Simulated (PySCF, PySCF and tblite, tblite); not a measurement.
**C₅H₅OP: a path driven as rotation about a bond, and NMR exchange**

Aim: the barrier and rate of rotation about a bond in C₅H₅OP (`C=Cc1cpco1`), and what it does to NMR lines.

Programs: PySCF 2.14.0 with density-fitted response routines of our own, and tblite 0.8.0. All values are computed, except where a source is named. Atoms count from 0 throughout.

## 1. The starting structure

12 atoms, charge 0, multiplicity 1; geometry from: force field or distance geometry start.

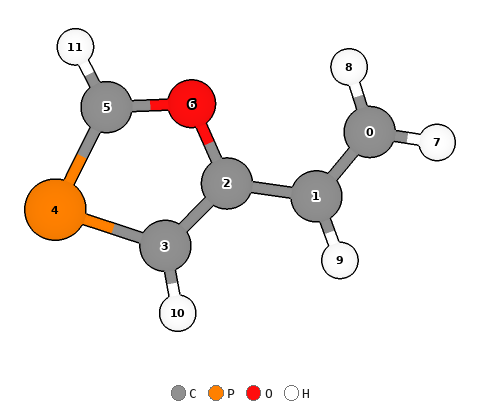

The starting geometry (carbon grey, phosphorus orange, oxygen red, hydrogen white), atoms numbered.

## 2. GFN2-xTB relaxation, start minimum

Job settings and geometry (Å):

```
{"job": {"xc": "GFN2-xTB", "basis": "xTB", "kind": "relax"}, "charge": 0, "multiplicity": 1}
C     -2.131300     0.523000     0.487900
C     -1.315400    -0.437400     0.070200
C      0.109100    -0.244300     0.026500
C      1.057500    -1.172900    -0.396000
P      2.818500    -0.628200    -0.346400
C      2.051700     0.913200     0.244200
O      0.703800     0.960200     0.379300
H     -3.204700     0.360500     0.530200
H     -1.776400     1.501300     0.796000
H     -1.716300    -1.407400    -0.212900
H      0.832800    -2.188200    -0.716900
H      2.572000     1.819500     0.516100
```

Command:

```bash
$ OMP_NUM_THREADS=1 python ens_run.py task.json out
```

The driver reads the study from task.json and runs its stages one after another.

What it wrote:

```text
step      E/eV     max force
  0    -537.91672    4.538
  1    -538.24975    1.943
  2    -538.32285    0.885
  3    -538.33807    0.425
  4    -538.34679    0.309
  5    -538.35520    0.282
  6    -538.35832    0.181
  7    -538.36035    0.124
  8    -538.36160    0.086
  9    -538.36230    0.058
 10    -538.36261    0.043
 11    -538.36277    0.040
 12    -538.36289    0.035
 13    -538.36297    0.027
 14    -538.36303    0.022
 15    -538.36307    0.020
 16    -538.36310    0.016
 17    -538.36312    0.013
 18    -538.36314    0.012
 19    -538.36316    0.014
 20    -538.36317    0.011
 21    -538.36318    0.010
 22    -538.36319    0.012
 23    -538.36320    0.009
 24    -538.36320    0.007
 25    -538.36321    0.008
 26    -538.36322    0.009
 27    -538.36323    0.012
 28    -538.36324    0.011
 29    -538.36325    0.008
 30    -538.36325    0.006
 31    -538.36325    0.006
 32    -538.36326    0.005
 33    -538.36326    0.004
 34    -538.36326    0.002
```

The energy fell by 0.447 eV, and the atoms moved 0.05 Å (root mean square).

## 3. Relaxed scan, rotation

Job settings and geometry (Å):

```
{"job": {"xc": "GFN2-xTB", "basis": "xTB", "coordinate": [["t", [3, 2, 1, 0], 0.25], ["t", [3, 2, 1, 9], 0.25], ["t", [6, 2, 1, 0], 0.25], ["t", [6, 2, 1, 9], 0.25]], "kind": "drive"}, "charge": 0, "multiplicity": 1}
C     -2.117729     0.532672     0.489452
C     -1.282076    -0.418410     0.084927
C      0.152928    -0.260146     0.011204
C      1.067558    -1.196644    -0.395089
P      2.709466    -0.568602    -0.325266
C      2.026737     0.893947     0.242657
O      0.698762     0.913613     0.368682
H     -3.180372     0.371179     0.528150
H     -1.759350     1.501398     0.793556
H     -1.643490    -1.390274    -0.219889
H      0.802543    -2.187479    -0.714438
H      2.526222     1.808061     0.514248
```

What it wrote:

```text
point  coordinate     E/eV
  0    104.700     -538.34781
  1    119.500     -538.30463
  2    134.400     -538.24282
  3    149.500     -538.17978
  4    164.700     -538.13345
  5    180.000     -538.11979
  6    195.300     -538.14252
  7    210.500     -538.19365
  8    225.500     -538.25550
  9    240.300     -538.30906
 10    255.200     -538.34295
 11    269.900     -538.35402
```

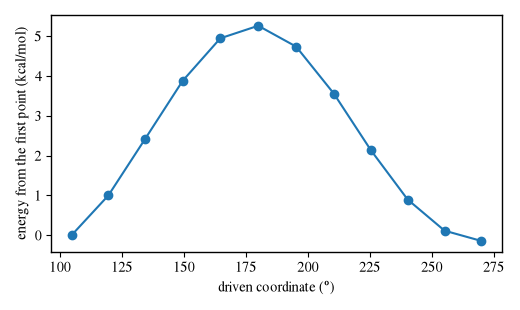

Energy along the scan.

## 4. Nudged elastic band, leg 1

The job, as its differences from that of step 3:

```diff
@@ -1,2 +1,2 @@
-{"job": {"xc": "GFN2-xTB", "basis": "xTB", "coordinate": [["t", [3, 2, 1, 0], 0.25], ["t", [3, 2, 1, 9], 0.25], ["t", [6, 2, 1, 0], 0.25], ["t", [6, 2, 1, 9], 0.25]], "kind": "drive"}, "charge": 0, "multiplicity": 1}
+{"job": {"xc": "GFN2-xTB", "basis": "xTB", "kind": "neb"}, "charge": 0, "multiplicity": 1}
 C     -2.117729     0.532672     0.489452
```

What it wrote:

```text
image   E - E0 / eV
  0       0.0000
  1       0.0736
  2       0.2032
  3       0.2424
  4       0.1585
  5       0.0492
  6       0.0090
```

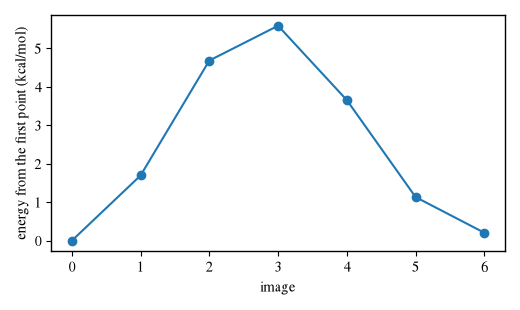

Energy along the band.

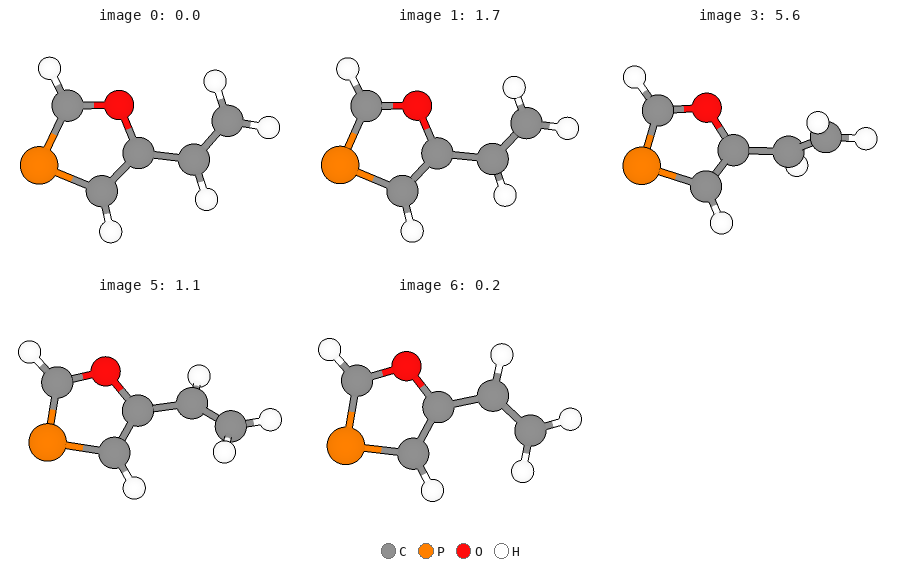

Images along the band, with energies in kcal/mol.

## 5. Saddle search, leg 1

Job settings and geometry (Å):

```
{"job": {"xc": "GFN2-xTB", "basis": "xTB", "kind": "saddle"}, "charge": 0, "multiplicity": 1}
C     -2.179301     0.334677    -0.066449
C     -1.219146    -0.376070     0.496240
C      0.199351    -0.223378     0.128838
C      0.872413    -0.817259    -0.894369
P      2.551181    -0.270830    -0.954896
C      2.190759     0.700882     0.401754
O      0.936779     0.621662     0.862012
H     -3.212877     0.208214     0.206579
H     -1.966258     1.077480    -0.817518
H     -1.436002    -1.105304     1.266432
H      0.432886    -1.528109    -1.569047
H      2.830217     1.378034     0.940425
```

What it wrote:

```text
step      E/eV     max force
  0    -538.12082   0.0421
  1    -538.11949   0.0871
  2    -538.12079   0.0235
  3    -538.11980   0.0385
  4    -538.11981   0.0092
  5    -538.11981   0.0014
lowest wavenumbers (cm-1): -119.4 134.0 232.2 354.5 432.9 536.4
```

Point group C1; 1 imaginary mode, 119i cm⁻¹, carried by C0, H8, H9, C1. Steps downhill from it reached both ends.

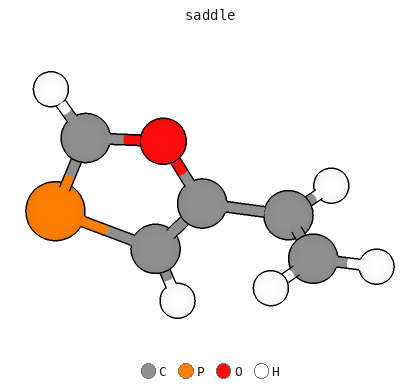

The saddle point.

## 6. Shieldings, start: PBE0/pcSseg-1 in benzene

Job settings and geometry (Å):

```
{"job": {"kind": "nmr", "xc": "PBE0", "basis": "pcSseg-1", "solvent": "benzene", "pop": false}, "charge": 0, "multiplicity": 1}
C     -2.117729     0.532672     0.489452
C     -1.282076    -0.418410     0.084927
C      0.152928    -0.260146     0.011204
C      1.067558    -1.196644    -0.395089
P      2.709466    -0.568602    -0.325266
C      2.026737     0.893947     0.242657
O      0.698762     0.913613     0.368682
H     -3.180372     0.371179     0.528150
H     -1.759350     1.501398     0.793556
H     -1.643490    -1.390274    -0.219889
H      0.802543    -2.187479    -0.714438
H      2.526222     1.808061     0.514248
```

What it wrote:

```text
coarse grid: 11240 points
cycle   1  E = -609.4931721290  dE =  1.275e+00  |g| = 4.279e-01  |ddm| = 3.448e+00
cycle   2  E = -609.4778901557  dE =  1.528e-02  |g| = 5.231e-01  |ddm| = 6.556e-01
cycle   3  E = -609.5319229284  dE = -5.403e-02  |g| = 8.603e-02  |ddm| = 3.679e-01
cycle   4  E = -609.5331929012  dE = -1.270e-03  |g| = 3.203e-02  |ddm| = 7.550e-02
cycle   5  E = -609.5333832866  dE = -1.904e-04  |g| = 1.151e-02  |ddm| = 3.127e-02
cycle   6  E = -609.5334140007  dE = -3.071e-05  |g| = 4.093e-03  |ddm| = 1.379e-02
cycle   7  E = -609.5334184788  dE = -4.478e-06  |g| = 1.018e-03  |ddm| = 4.595e-03
final grid: 106040 points
cycle   8  E = -609.5860225432  dE = -1.875e-05  |g| = 1.106e-02  |ddm| = 2.824e-02
cycle   9  E = -609.5859957420  dE =  2.680e-05  |g| = 1.607e-02  |ddm| = 1.964e-02
cycle  10  E = -609.5860483238  dE = -5.258e-05  |g| = 1.420e-03  |ddm| = 1.171e-02
cycle  11  E = -609.5860488121  dE = -4.882e-07  |g| = 2.041e-04  |ddm| = 1.296e-03
cycle  12  E = -609.5860488206  dE = -8.536e-09  |g| = 1.105e-04  |ddm| = 3.150e-04
cycle  13  E = -609.5860488235  dE = -2.866e-09  |g| = 3.097e-05  |ddm| = 1.158e-04
cycle  14  E = -609.5860488237  dE = -2.008e-10  |g| = 1.423e-05  |ddm| = 3.680e-05
converged SCF energy = -609.5860488237

GIAO shielding tensors (ppm)
atom      isotropic    diamagn.    paramagn.     s11        s22        s33       span
  0 C       64.458     254.302    -189.844    -43.227     63.916    172.685    215.912
  1 C       52.775     254.118    -201.343    -62.456     69.237    151.543    213.999
  2 C       19.510     255.927    -236.418    -63.130     28.207     93.452    156.582
  3 C       54.404     261.235    -206.831    -46.403     53.764    155.851    202.254
  4 P      186.237     967.024    -780.787    -31.700    123.062    467.349    499.049
  5 C       -3.355     256.472    -259.827   -153.104     42.328    100.712    253.816
  6 O       -6.921     400.641    -407.561   -222.879    -53.641    255.758    478.637
  7 H       25.974      28.680      -2.706     24.133     24.805     28.982      4.849
  8 H       25.332      31.722      -6.390     22.804     23.316     29.877      7.073
  9 H       24.721      31.394      -6.672     21.719     23.693     28.752      7.033
 10 H       24.428      32.614      -8.186     22.403     23.486     27.396      4.993
 11 H       22.674      29.575      -6.901     20.318     21.480     26.225      5.906
```

Run time: 11 s. Hardware: 1 thread of Arm Neoverse V2, shared host; peak memory 0.8 GiB.

In short: HOMO -6.48 eV, LUMO -1.28 eV; dipole 1.39 D.

## 7. Shieldings, saddle of leg 1: PBE0/pcSseg-1 in benzene

Job settings and geometry (Å):

```
{"job": {"kind": "nmr", "xc": "PBE0", "basis": "pcSseg-1", "solvent": "benzene", "pop": false}, "charge": 0, "multiplicity": 1}
C     -2.186298     0.360223    -0.041774
C     -1.221915    -0.384696     0.466650
C      0.197315    -0.213068     0.109602
C      0.890765    -0.846957    -0.875070
P      2.571991    -0.307955    -0.919546
C      2.184787     0.715668     0.390721
O      0.918876     0.662670     0.822427
H     -3.217742     0.214931     0.230122
H     -1.980336     1.144542    -0.751323
H     -1.435986    -1.171107     1.179959
H      0.458439    -1.576235    -1.534415
H      2.820106     1.401983     0.922648
```

What it wrote:

```text
coarse grid: 11240 points
cycle   1  E = -609.4819339015  dE =  1.267e+00  |g| = 4.320e-01  |ddm| = 3.425e+00
cycle   2  E = -609.4657902600  dE =  1.614e-02  |g| = 5.289e-01  |ddm| = 6.350e-01
cycle   3  E = -609.5212655388  dE = -5.548e-02  |g| = 8.153e-02  |ddm| = 3.562e-01
cycle   4  E = -609.5224820668  dE = -1.217e-03  |g| = 2.862e-02  |ddm| = 7.247e-02
cycle   5  E = -609.5226374722  dE = -1.554e-04  |g| = 1.100e-02  |ddm| = 2.920e-02
cycle   6  E = -609.5226656342  dE = -2.816e-05  |g| = 3.935e-03  |ddm| = 1.286e-02
cycle   7  E = -609.5226696293  dE = -3.995e-06  |g| = 1.026e-03  |ddm| = 4.356e-03
final grid: 106040 points
cycle   8  E = -609.5756437363  dE = -1.838e-05  |g| = 1.099e-02  |ddm| = 2.648e-02
cycle   9  E = -609.5756157520  dE =  2.798e-05  |g| = 1.612e-02  |ddm| = 1.944e-02
cycle  10  E = -609.5756694581  dE = -5.371e-05  |g| = 1.224e-03  |ddm| = 1.168e-02
cycle  11  E = -609.5756698060  dE = -3.479e-07  |g| = 2.079e-04  |ddm| = 1.087e-03
cycle  12  E = -609.5756698145  dE = -8.506e-09  |g| = 1.136e-04  |ddm| = 3.330e-04
cycle  13  E = -609.5756698175  dE = -3.046e-09  |g| = 3.305e-05  |ddm| = 1.294e-04
cycle  14  E = -609.5756698178  dE = -2.328e-10  |g| = 1.335e-05  |ddm| = 3.530e-05
converged SCF energy = -609.5756698178

GIAO shielding tensors (ppm)
atom      isotropic    diamagn.    paramagn.     s11        s22        s33       span
  0 C       51.098     254.260    -203.162    -67.758     54.797    166.254    234.012
  1 C       48.403     254.483    -206.080    -67.403     61.676    150.935    218.338
  2 C       19.633     257.054    -237.421    -72.351     34.104     97.147    169.498
  3 C       58.559     260.847    -202.288    -42.875     60.685    157.867    200.742
  4 P      187.385     967.119    -779.734    -34.361    131.096    465.420    499.780
  5 C       -1.860     257.236    -259.096   -149.229     41.584    102.066    251.294
  6 O      -30.081     399.873    -429.953   -241.587    -75.929    227.274    468.860
  7 H       25.563      28.740      -3.177     22.427     25.698     28.565      6.138
  8 H       25.803      31.496      -5.693     21.058     25.783     30.569      9.511
  9 H       24.469      30.001      -5.532     23.552     23.700     26.154      2.602
 10 H       24.593      32.671      -8.079     22.534     23.874     27.370      4.836
 11 H       22.701      29.542      -6.842     20.567     21.505     26.029      5.462
```

Run time: 15 s. Hardware: 1 thread of Arm Neoverse V2, shared host; peak memory 0.75 GiB.

Key values: HOMO -6.82 eV, LUMO -0.83 eV; dipole 1.85 D.

Orbitals, density, ELF and potential are computed afterwards from the orbital file.

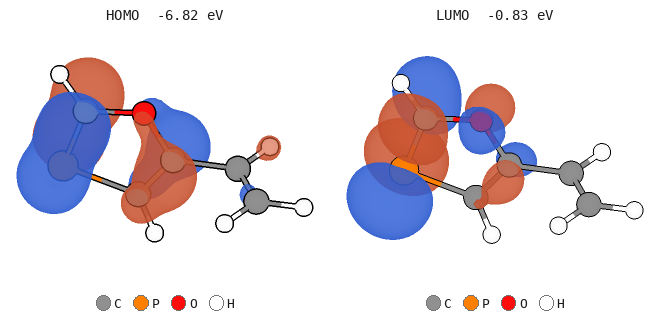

PBE0/pcSseg-1 orbitals near the gap, drawn at the value that encloses 70 % of each; the two colours are the two signs.

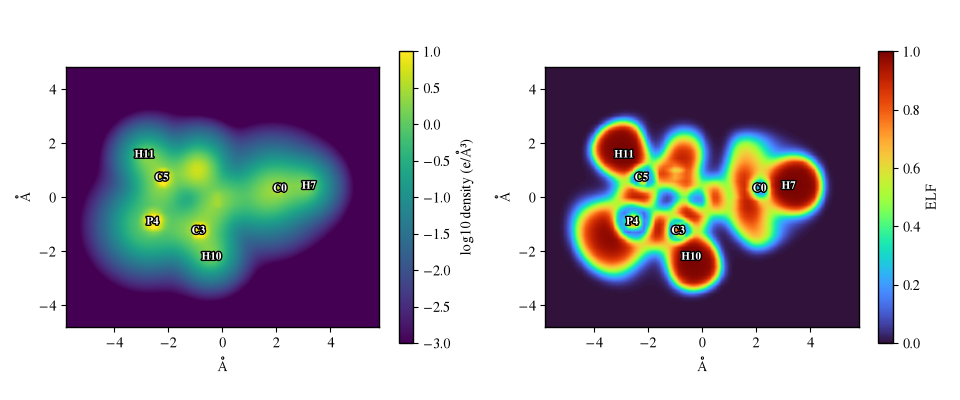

Density (left) and ELF (right) in a plane through or near 7 of the atoms.

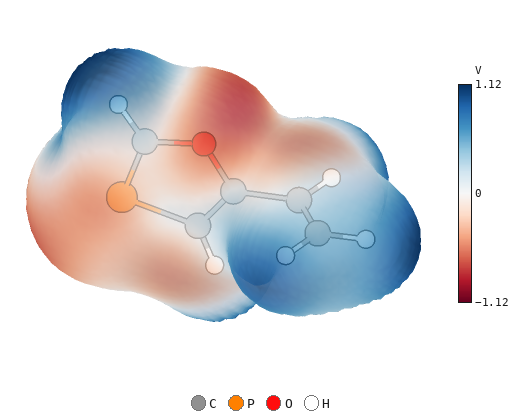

The potential that a unit positive charge feels on the 0.002 e/bohr³ surface, from -0.74 V near O6 to 1.12 V near H11.

## 8. Shieldings, end: PBE0/pcSseg-1 in benzene

Job settings and geometry (Å):

```
{"job": {"kind": "nmr", "xc": "PBE0", "basis": "pcSseg-1", "solvent": "benzene", "pop": false}, "charge": 0, "multiplicity": 1}
C     -2.237633    -0.200875    -0.084870
C     -1.189889     0.054102     0.691085
C      0.190418     0.048125     0.261350
C      0.728331    -0.207410    -0.973200
P      2.481968    -0.079037    -0.953786
C      2.345823     0.305610     0.708328
O      1.107641     0.335563     1.201830
H     -3.239556    -0.177734     0.305072
H     -2.132669    -0.439576    -1.128824
H     -1.323499     0.291779     1.738092
H      0.147130    -0.454514    -1.841046
H      3.126978     0.527717     1.414650
```

What it wrote:

```text
coarse grid: 11240 points
cycle   1  E = -609.4909454722  dE =  1.277e+00  |g| = 4.283e-01  |ddm| = 3.487e+00
cycle   2  E = -609.4758054422  dE =  1.514e-02  |g| = 5.184e-01  |ddm| = 6.549e-01
cycle   3  E = -609.5300159139  dE = -5.421e-02  |g| = 7.836e-02  |ddm| = 3.581e-01
cycle   4  E = -609.5311642629  dE = -1.148e-03  |g| = 2.711e-02  |ddm| = 7.029e-02
cycle   5  E = -609.5313086061  dE = -1.443e-04  |g| = 8.127e-03  |ddm| = 2.350e-02
cycle   6  E = -609.5313206493  dE = -1.204e-05  |g| = 3.922e-03  |ddm| = 9.908e-03
cycle   7  E = -609.5313242975  dE = -3.648e-06  |g| = 9.579e-04  |ddm| = 3.979e-03
final grid: 106040 points
cycle   8  E = -609.5840898370  dE = -2.083e-05  |g| = 1.082e-02  |ddm| = 2.945e-02
cycle   9  E = -609.5840629459  dE =  2.689e-05  |g| = 1.586e-02  |ddm| = 1.918e-02
cycle  10  E = -609.5841148253  dE = -5.188e-05  |g| = 1.252e-03  |ddm| = 1.154e-02
cycle  11  E = -609.5841151829  dE = -3.576e-07  |g| = 2.566e-04  |ddm| = 1.174e-03
cycle  12  E = -609.5841151979  dE = -1.501e-08  |g| = 1.133e-04  |ddm| = 3.850e-04
cycle  13  E = -609.5841152008  dE = -2.939e-09  |g| = 3.767e-05  |ddm| = 1.323e-04
cycle  14  E = -609.5841152012  dE = -3.294e-10  |g| = 1.524e-05  |ddm| = 4.349e-05
converged SCF energy = -609.5841152012

GIAO shielding tensors (ppm)
atom      isotropic    diamagn.    paramagn.     s11        s22        s33       span
  0 C       64.358     256.234    -191.876    -44.985     67.651    170.407    215.391
  1 C       53.812     253.443    -199.631    -57.737     64.034    155.141    212.878
  2 C       18.348     257.203    -238.854    -62.800     29.697     88.147    150.947
  3 C       60.586     261.076    -200.489    -44.153     56.122    169.790    213.943
  4 P      183.806     967.012    -783.205    -30.000    117.511    463.909    493.909
  5 C       -1.423     257.906    -259.329   -148.662     42.549    101.845    250.506
  6 O      -23.800     399.902    -423.702   -238.744    -57.535    224.880    463.624
  7 H       25.908      28.611      -2.703     24.059     24.590     29.074      5.014
  8 H       25.446      32.713      -7.267     23.255     23.452     29.632      6.377
  9 H       24.708      30.577      -5.869     21.741     24.084     28.299      6.558
 10 H       23.792      33.562      -9.770     21.139     22.503     27.734      6.595
 11 H       22.771      29.415      -6.644     20.522     21.505     26.286      5.764
```

Wall time 11 s (1 thread of Arm Neoverse V2, shared host); peak memory 0.81 GiB.

This run: HOMO -6.47 eV, LUMO -1.25 eV; dipole 1.41 D.

## 9. Kinetics and line shapes

Job settings and geometry (Å):

```
{"job": {"smiles": "C=Cc1cpco1", "charge": 0, "mult": 1, "motion": "rotation", "what": "aryl carbonyl or vinyl", "atoms": [2, 1], "drives": [{"terms": [["t", [3, 2, 1, 0], 0.25], ["t", [3, 2, 1, 9], 0.25], ["t", [6, 2, 1, 0], 0.25], ["t", [6, 2, 1, 9], 0.25]], "by": 180, "n": 12}], "study": "path", "level": {"kind": "nmr", "xc": "PBE0", "basis": "pcSseg-1", "solvent": "benzene"}, "fields": [100, 200, 270], "first": 0, "seed": 999, "kind": "path"}, "charge": 0, "multiplicity": 1}
C     -2.117729     0.532672     0.489452
C     -1.282076    -0.418410     0.084927
C      0.152928    -0.260146     0.011204
C      1.067558    -1.196644    -0.395089
P      2.709466    -0.568602    -0.325266
C      2.026737     0.893947     0.242657
O      0.698762     0.913613     0.368682
H     -3.180372     0.371179     0.528150
H     -1.759350     1.501398     0.793556
H     -1.643490    -1.390274    -0.219889
H      0.802543    -2.187479    -0.714438
H      2.526222     1.808061     0.514248
```

What it wrote:

```text
stationary points (kcal/mol above the start)
  n  kind          group   xTB      DFT    lowest mode
  0  minimum      Cs       0.00     0.00      91.7
  1  saddle       C1       5.61     6.53    -119.4
  2  minimum      Cs       0.21     1.16      91.4

GFN2-xTB energies: T/K, barrier G, reaction G (kcal/mol), k forward, k back (1/s)
 150.00     5.42     0.16   7.91e+04   1.33e+05
 200.00     5.49     0.15   8.38e+06   1.21e+07
 250.00     5.57     0.14    1.4e+08   1.85e+08
 298.15     5.67     0.13   8.74e+08   1.09e+09
 350.00     5.78     0.12    3.6e+09   4.27e+09
 400.00     5.90     0.11      1e+10   1.15e+10
 500.00     6.16     0.09   4.23e+10   4.62e+10

PBE0/pcSseg-1 + D3(BJ), IEF-PCM benzene energies: T/K, barrier G, reaction G (kcal/mol), k forward, k back (1/s)
 150.00     6.33     1.11   3.73e+03   1.54e+05
 200.00     6.40     1.10   8.47e+05   1.35e+07
 250.00     6.48     1.09   2.24e+07   2.01e+08
 298.15     6.58     1.08   1.88e+08   1.17e+09
 350.00     6.69     1.07   9.72e+08   4.54e+09
 400.00     6.81     1.06   3.18e+09   1.21e+10
 500.00     7.07     1.04   1.69e+10   4.82e+10
```

Barriers by level (kcal/mol; entropies in cal/(mol K)). Zero-point and thermal terms come from xTB in every row. ΔG‡ leaves symmetry out; the rate counts equivalent paths (a factor of 2); effective ΔG‡, where given, is the barrier that would give that rate by Eyring's equation alone:

```
                                  level   ΔE‡  with zero-point   ΔH‡   ΔS‡  ΔG‡ (298 K)  ΔE of reaction  k at 298 K (1/s)  effective ΔG‡
                               GFN2-xTB  5.61             5.33  4.93  -2.5         5.67            0.21           8.7e+08           5.25
PBE0/pcSseg-1 + D3(BJ), IEF-PCM benzene  6.52             6.24  5.84  -2.5         6.58            1.16           1.9e+08           6.17
```

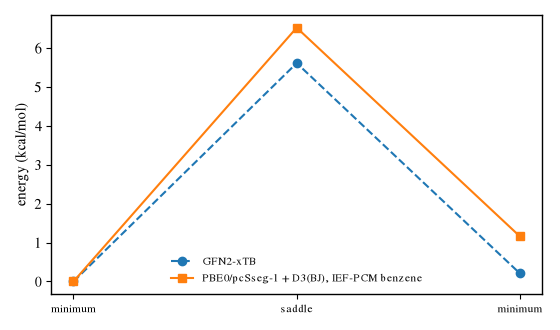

The xTB stationary points, at both levels.

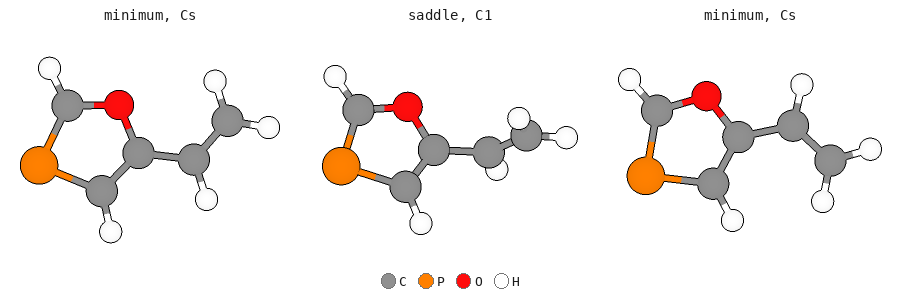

The stationary points in order.

Sites that the driver pairs across this motion, and where their lines would merge (no couplings; faster rotations or exchange between molecules can average them sooner):

```
nucleus        sites: shielding (ppm)  proton frequency (MHz)  spread (Hz)  coalescence (K)  lines at 298 K
    ¹⁷O     O6: -6.9; O6 (end): -23.8                     270          618        not given               –
    ¹³C      C3: 54.4; C3 (end): 60.6                     270          420        not given               –
    ³¹P    P4: 186.2; P4 (end): 183.8                     270          266        not given               –
     ¹H  H10: 24.43; H10 (end): 23.79                     270          172        not given               –
    ¹³C      C5: -3.4; C5 (end): -1.4                     270          131        not given               –
    ¹³C      C2: 19.5; C2 (end): 18.3                     270           79        not given               –
    ¹³C      C1: 52.8; C1 (end): 53.8                     270           70        not given               –
     ¹H    H8: 25.33; H8 (end): 25.45                     270           31        not given               –
```

A dash: the driver gave no coalescence for this row (it judged the minor form too scarce).

Rows that set an atom against itself at the end compare its shielding in the two forms.

Lines of quadrupolar nuclei are broad, so their coalescence could hardly be seen.

(Part 1 of 2 ends here.)
